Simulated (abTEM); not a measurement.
# How AlN diffracts electrons along [001]

AlN (space group P6₃mc, No. 186), with a = 3.134 Å and c = 5.039 Å. A parallel beam of 200 keV electrons enters along [001]; the intensities behind ever thicker crystals come from a multislice simulation (abTEM), averaged over 3 snapshots of vibrating atoms. Each diffracted beam stands for itself alone; its equivalents by symmetry are as strong.

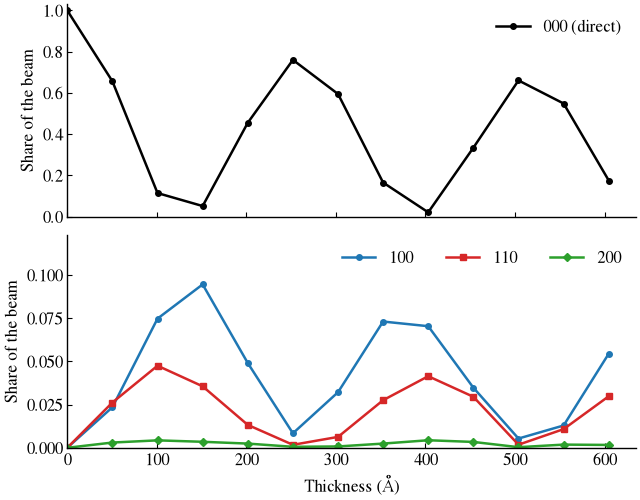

The direct beam falls to 5 % near 151 Å and is back at 76 % near 252 Å. Electrons scatter so strongly that those in the diffracted beams are scattered back again; in thick crystals intensity swings to and fro between the beams. The strongest diffracted beam, 100, reaches 9.5 % at 151 Å. The potential includes the change by bonding. With free atoms instead, the largest difference among the thicknesses shown is on 000 at 454 Å: 51.8 instead of 33.4 %. The points lie 50 Å apart, so quicker swings would not show.

Run time: 52 s on 1 thread of Arm Neoverse N1, shared host (abTEM, diffraction pattern, AlN).
